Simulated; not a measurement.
# States layer by layer in Ta(210)

The density of states of Ta(210), projected onto the atoms of each layer (PBE-D3(BJ), 18 × 8 k-points in the plane). Symbols along the top name the layers, the dashed line is the Fermi level. The brightest or darkest 1 % of values share one colour.

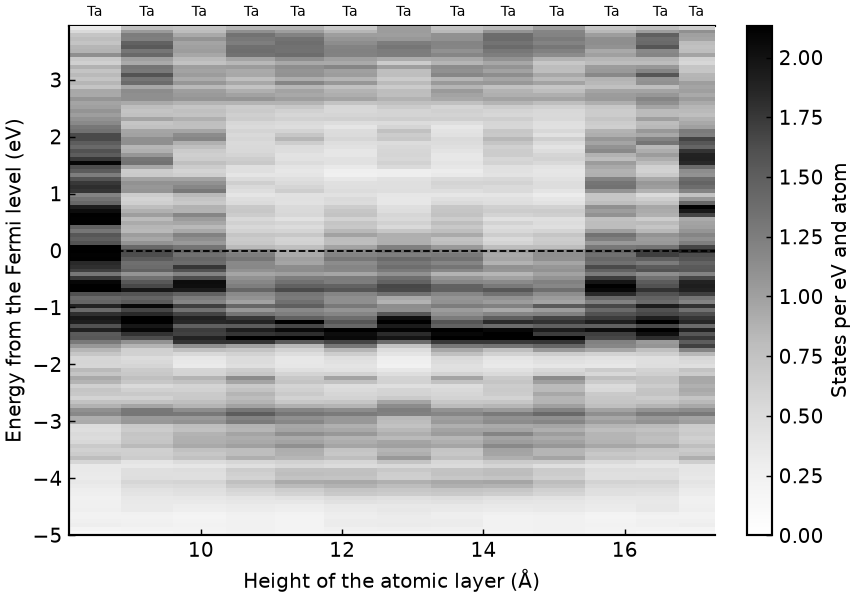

Within 1 eV of the Fermi level the lowest layer holds 1.79 states per eV and atom, the topmost 1.46 and the middle one 0.98. Near the lower face the layers keep the bulk's spacing, near the upper one they are relaxed. Spin–orbit coupling is left out.

Values given without a source come from calculations.

Run time: 88 s on 4 threads of Intel Xeon 6975P-C (Granite Rapids), shared host (SCF and DOS, PBE-D3(BJ), Ta, 13 atoms, k-mesh 18×8×1, cutoff 420 eV).
